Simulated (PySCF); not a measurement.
NMR shielding calculation of Si4NH9Cl2O

The run: NMR shielding calculation of Si4NH9Cl2O. Method and program: GIAO mPW1PW91/6-31G* NMR shielding, non-relativistic, gas phase (PySCF 2.14.0).

The geometry comes from this level: GFN1-xTB. Figures and captions count atoms from 1; the log counts them from 0 in places.

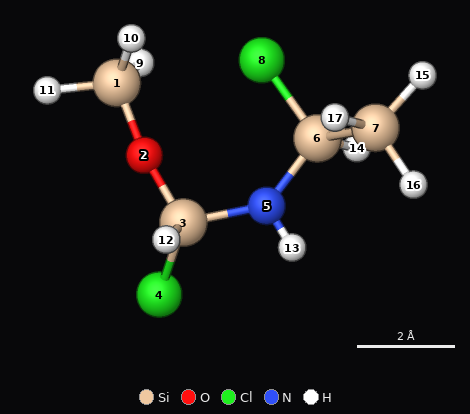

*The input geometry (ball-and-stick view, seen at a tilt; atoms are numbered from 1 in the order of the input).*

Bond lengths as drawn: Cl–Si 2.01 to 2.03 Å, H–N 1.02 Å, H–Si 1.44 to 1.47 Å, N–Si 1.76 to 1.77 Å, O–Si 1.65 Å and Si–Si 2.34 Å.

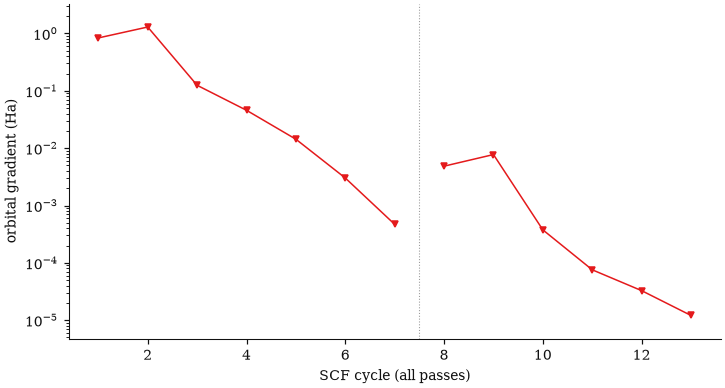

*Convergence of the self-consistent field: orbital gradient against the SCF cycle. The dotted line marks the change from a coarse to the final integration grid.*

The first 7 cycles use a coarse grid, the final grid takes over at cycle 8, and the field converges after 13 cycles in all.

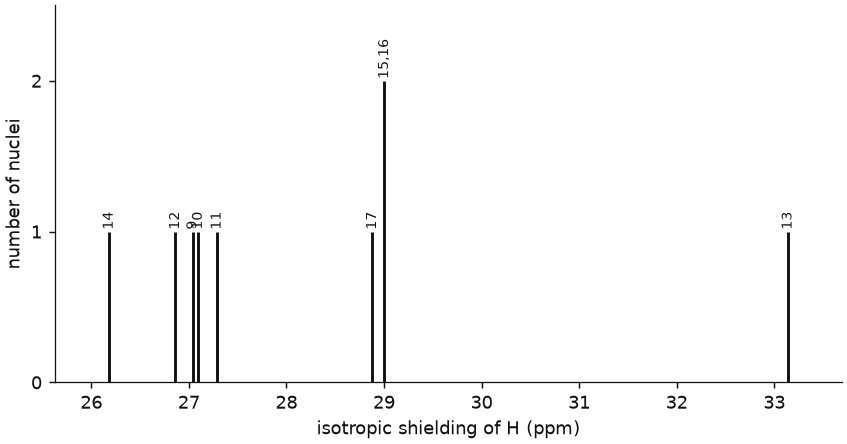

*Isotropic shieldings of the hydrogen nuclei in this fixed geometry, labelled by atom number; shielding grows to the right, so chemical shift grows to the left.*

The least shielded is H14 (26.2 ppm), the most shielded H13 (33.1 ppm).

The input that produced these results follows, with the program's output.

### Input file
```
{"job": {"xc": "mPW1PW91", "basis": "6-31G*", "kind": "nmr", "pop": false}, "charge": 0, "multiplicity": 1}
Si    -2.947592     0.848931    -0.030182
O     -2.047245    -0.522906     0.168247
Si    -0.947760    -1.752627     0.274362
Cl    -1.559772    -3.390020    -0.720007
N      0.574735    -1.158646    -0.394822
Si     1.294817     0.373909    -0.873456
Si     3.008768     0.911216     0.619713
Cl    -0.167446     1.776276    -0.880049
H     -2.964833     1.241174    -1.420332
H     -2.483353     1.881679     0.867180
H     -4.296707     0.473743     0.358642
H     -0.801234    -2.060527     1.673081
H      1.231321    -1.929939    -0.498891
H      1.720742     0.214021    -2.264730
H      3.772010     2.137103     0.372682
H      4.054953    -0.109299     0.736577
H      2.551598     1.077943     2.002075
```

The first line tells a small driver script what to run in PySCF; the rest is the geometry in Å.

Launch command:
```bash
OMP_NUM_THREADS=1 python <driver script> task.json out
```

### Output
```
coarse grid: 17472 points
cycle   1  E = -2213.8649480979  dE =  7.012e-01  |g| = 8.359e-01  |ddm| = 3.826e+00
cycle   2  E = -2213.6678119847  dE =  1.971e-01  |g| = 1.297e+00  |ddm| = 1.765e+00
cycle   3  E = -2214.0063590138  dE = -3.385e-01  |g| = 1.249e-01  |ddm| = 1.158e+00
cycle   4  E = -2214.0097188063  dE = -3.360e-03  |g| = 4.579e-02  |ddm| = 1.767e-01
cycle   5  E = -2214.0101943691  dE = -4.756e-04  |g| = 1.432e-02  |ddm| = 5.224e-02
cycle   6  E = -2214.0102437845  dE = -4.942e-05  |g| = 3.018e-03  |ddm| = 1.771e-02
cycle   7  E = -2214.0102461791  dE = -2.395e-06  |g| = 4.694e-04  |ddm| = 3.950e-03
final grid: 141744 points
cycle   8  E = -2213.8997754010  dE = -6.800e-06  |g| = 4.855e-03  |ddm| = 1.317e-02
cycle   9  E = -2213.8997680378  dE =  7.363e-06  |g| = 7.736e-03  |ddm| = 1.024e-02
cycle  10  E = -2213.8997804645  dE = -1.243e-05  |g| = 3.761e-04  |ddm| = 6.177e-03
cycle  11  E = -2213.8997805034  dE = -3.887e-08  |g| = 7.564e-05  |ddm| = 5.681e-04
cycle  12  E = -2213.8997805048  dE = -1.452e-09  |g| = 3.276e-05  |ddm| = 1.245e-04
cycle  13  E = -2213.8997805051  dE = -2.265e-10  |g| = 1.209e-05  |ddm| = 3.740e-05
converged SCF energy = -2213.8997805051

GIAO shielding tensors (ppm)
atom      isotropic    diamagn.    paramagn.     s11        s22        s33       span
  0 Si     433.158     880.394    -447.236    401.690    406.968    490.817     89.128
  1 O      291.074     396.680    -105.606    268.757    290.410    314.057     45.300
  2 Si     433.819     880.268    -446.449    406.292    442.138    453.026     46.734
  3 Cl     882.129    1147.443    -265.314    784.949    839.939   1021.500    236.550
  4 N      221.334     323.487    -102.153    187.337    219.406    257.260     69.923
  5 Si     395.170     881.072    -485.902    362.755    404.820    417.935     55.180
  6 Si     498.077     881.741    -383.664    488.051    490.118    516.062     28.011
  7 Cl     968.697    1152.726    -184.029    877.303    966.934   1061.854    184.551
  8 H       27.038      30.691      -3.654     23.084     26.391     31.638      8.555
  9 H       27.094      31.319      -4.224     22.940     26.669     31.673      8.733
 10 H       27.286      28.122      -0.836     23.158     25.497     33.204     10.047
 11 H       26.860      30.390      -3.530     23.028     24.669     32.883      9.855
 12 H       33.138      30.524       2.614     24.493     32.007     42.915     18.421
 13 H       26.180      29.399      -3.219     23.126     23.751     31.664      8.539
 14 H       28.987      28.835       0.151     25.391     26.676     34.893      9.502
 15 H       29.019      29.335      -0.316     25.472     27.173     34.412      8.941
 16 H       28.879      30.828      -1.949     25.462     27.663     33.513      8.051
```

### Key numbers

```csv
quantity,value
outcome,converged
total energy,−2213.899781 hartree
HOMO,−7.60 eV
LUMO,−0.53 eV
dipole moment,1.89 D
"isotropic shielding, Si",395.2 to 498.1 ppm
"isotropic shielding, O",291.1 ppm
"isotropic shielding, Cl",882.1 to 968.7 ppm
"isotropic shielding, N",221.3 ppm
"isotropic shielding, H",26.2 to 33.1 ppm
hardware,"1 CPU thread, shared host"
wall time,24 s
peak memory,1.1 GiB
```

Hardware: one thread of Arm Neoverse V1. The machine was shared with other jobs.
